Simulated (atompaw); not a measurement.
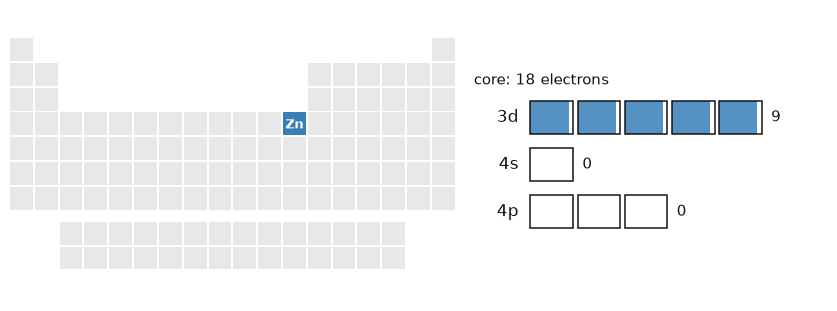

Fig. 1: Left, the place of zinc in the periodic table; right, the valence shells of the reference configuration: a box for each of the 2l + 1 orbitals, shaded by the share of the shell that is filled, with the electron count at the right.

# Zn: pseudopotential generation

Zinc (Zn, Z = 30), core [Ar], reference valence 3d9 4s0 4p0 (an ion of charge +3), valence charge 12. Level asked for: PAW (atompaw) potential, PBE, scalar-relativistic, made with atompaw 4.2.0.5.

### Input file
```
Zn 30
GGA-PBE scalarrelativistic loggrid 1500 logderivrange -6 5 276
4 4 3 0 0 0
4 0 0
4 1 0
3 2 9
0 0 0
c
c
c
v
c
c
v
v
2
1.90 1.45 1.70 1.80
y
1.45
n
y
-0.25
n
y
-2.15
n
custom polynom2 7 10 vanderbiltortho besselshape
bessel
1.90
1.90
1.75
1.90
1.00
1.00
```

The lines that ask for output files, and the closing END, are left off the end of the input.

Hardware: 1 CPU thread, shared host.

Command:
```bash
atompaw < Zn.input > Zn.log
```

### Log
```
 Completed calculations for Zn (AE)

 Exchange-correlation type: GGA, Perdew-Burke-Ernzerhof

 Radial integration grid is logarithmic
 r0 =   2.7940573E-04 h =   8.3821719E-03   n =      1500 rmax =   8.0000000E+01

 Scalar relativistic calculation

 AEatom converged in  22 iterations
   nz     =  30.00
   delta  =       7.927285032943E-17

 All Electron Orbital energies:
  n  l      occupancy      energy
  1  0      2.0000000E+00 -7.0325765E+02
  2  0      2.0000000E+00 -8.8265453E+01
  3  0      2.0000000E+00 -1.2574091E+01
  4  0      0.0000000E+00 -2.6134672E+00
  2  1      6.0000000E+00 -7.6923680E+01
  3  1      6.0000000E+00 -9.1920636E+00
  4  1      0.0000000E+00 -1.9581133E+00
  3  2      9.0000000E+00 -3.7277106E+00

 Total energy
   Total                    :    -3586.97606808388218

 ---
 Completed calculations for Zn (SC)

 Exchange-correlation type: GGA, Perdew-Burke-Ernzerhof

 Radial integration grid is logarithmic
 r0 =   2.7940573E-04 h =   8.3821719E-03   n =      1500 rmax =   8.0000000E+01

 Scalar relativistic calculation

 SCatom converged in   2 iterations
   nz     =  30.00
   delta  =       1.251469195455E-18

 Valence Electron Orbital energies:
  n  l      occupancy      energy
   4  0      0.0000000E+00 -2.6134672E+00
   4  1      0.0000000E+00 -1.9581133E+00
   3  2      9.0000000E+00 -3.7277106E+00

 Total energy
   Total                    :    -3586.97606808387309
   Valence                  :     -238.25043965312591

 PAW parameters:
       lmax =            2
         rc =    1.9030057937428373
        irc =         1054
   rc_shape =    1.4552241739300231
    rc_vloc =    1.7065085408649510
    rc_core =    1.8096510347089678
   Vloc: truncated form - Vps(r)=A.sin(qr)/r for r<rc
   Projector type: improved polynomial pseudization + Vanderbilt ortho.
   Bessel compensation charge shape zeroed at   1.4552E+00

 Number of basis functions     6
 No.   n  nodes  l      Energy         Cp coeff         Occ
  1    4    3    0   -0.2613467E+01  0.5127146E+03  0.0000000E+00
  2  999    4    0    0.1450000E+01  0.3295912E+00  0.0000000E+00
  3    4    2    1   -0.1958113E+01 -0.8959264E+02  0.0000000E+00
  4  999    3    1   -0.2500000E+00 -0.1270926E+02  0.0000000E+00
  5    3    0    2   -0.3727711E+01 -0.4977906E+01  0.9000000E+01
  6  999    1    2   -0.2150000E+01 -0.9607908E+01  0.0000000E+00

 Eigenvalues of overlap operator (in the basis of projectors):
    1       -9.32722315E-03
    2        4.19094033E-01
    3        2.77918311E+00
    4        7.39015112E+01
    5        3.83269933E+02
    6        2.14466919E+04

The overlap operator has at least one negative eigenvalue!
It might be not positive definite...
Program is stopping.
This probably means that your projectors are too similar
or that your PAW basis is incomplete.
Advice: try to change your input parameters (f.i. : reference energies).
```

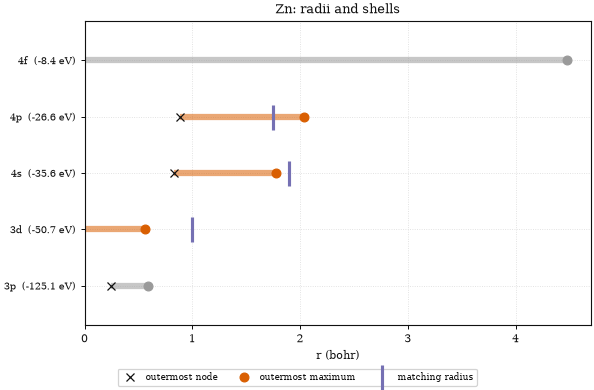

Fig. 2: Outer shells of the all-electron reference atom: each bar runs from the outermost node (or the nucleus) to the outermost maximum of u(r); the tick is the radius chosen for the pseudo-wave. Shells without a tick have no pseudo-wave of their own. Levels, nodes and maxima are from ld1.x, scalar-relativistic.

- Radii against the shells: 3d: 1.00 bohr, outside the maximum; 4s: 1.90 bohr, outside the maximum; 4p: 1.75 bohr, between node and maximum.

### Outcome

```tsv
quantity	value
outcome	ended with an error
wall time	1.1 s
```

### Diagnosis

The generator stopped with the message “atompaw: The overlap operator has at least one negative eigenvalue!”. In words: the overlap operator built from these waves and projectors is not positive definite.
